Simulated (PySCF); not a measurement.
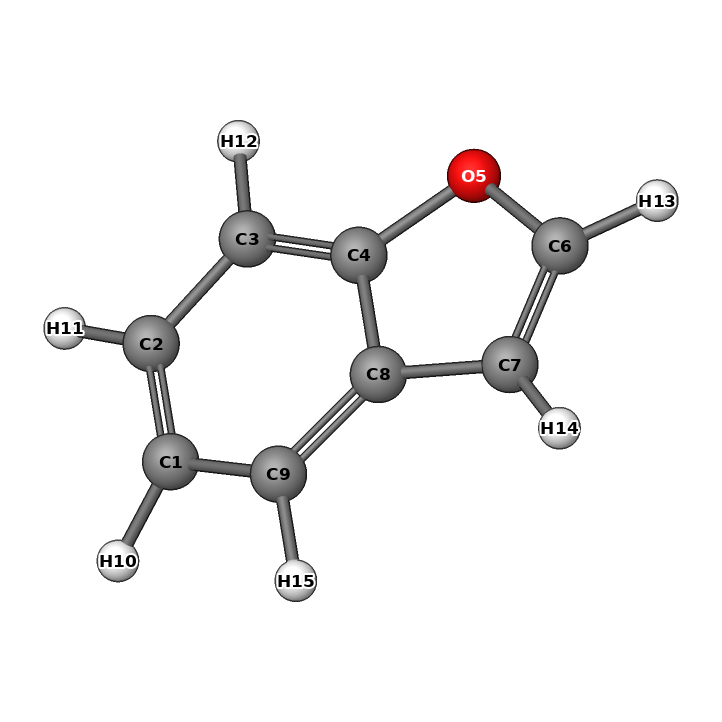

The questions are on isotropic NMR shieldings of the C atoms. Geometry: a frame of a GFN2-xTB molecular-dynamics simulation, not a minimum. Properties computed with GIAO PBE0/pcSseg-1 NMR shielding, non-relativistic, gas phase (PySCF 2.14.0).

> Which C atom is the most shielded (lowest chemical shift)?

C7 (75.4 ppm).

> Which C atom is the least shielded (highest chemical shift)?

C4 (21.7 ppm).

> How wide is the range of C shifts?

53.7 ppm.

List the isotropic NMR shieldings of the C atoms.

```
atom  σ (ppm)
  C1     55.7
  C2     58.0
  C3     55.9
  C4     21.7
  C6     30.0
  C7     75.4
  C8     51.7
  C9     52.7
```

The PBE0/pcSseg-1 NMR shielding run behind this (15 atoms in its input) took 24 s of wall time on one thread (processor not recorded).
